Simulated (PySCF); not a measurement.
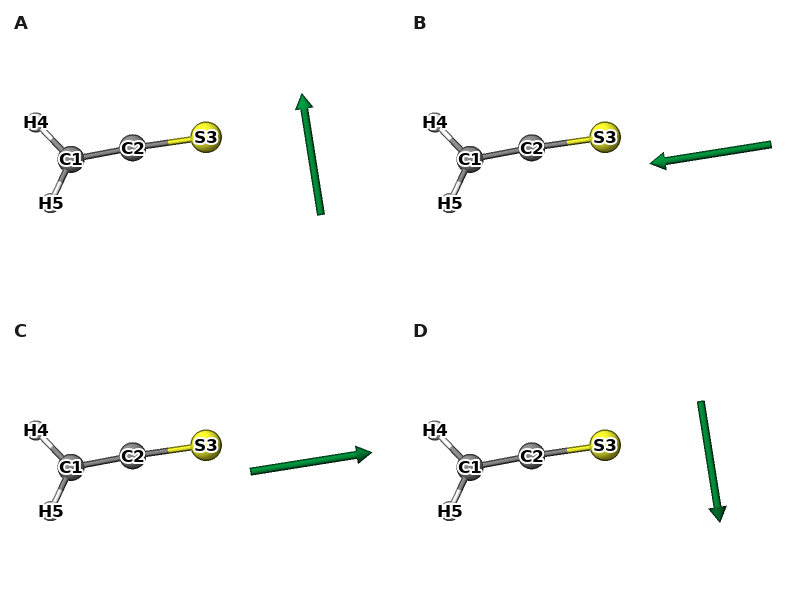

The same molecule four times, each with an arrow. Geometry: a frame of a GFN2-xTB molecular-dynamics simulation, not a minimum. Method: PBE0/def2-SVPD, gas phase (PySCF 2.14.0).

**Which arrow points along the dipole moment, from the negative to the positive end?**

B. The dipole moment is 1.13 D; it points from the side of S3 to the side of H4, H5 (the outermost atoms at the two ends).

Timing: the TDDFT PBE0/def2-SVPD run behind this (5 atoms in its input) needed 1.5 s on one thread of Intel Xeon 6975P-C, with a peak memory of 0.35 GiB. The host was shared, so the time is rough.
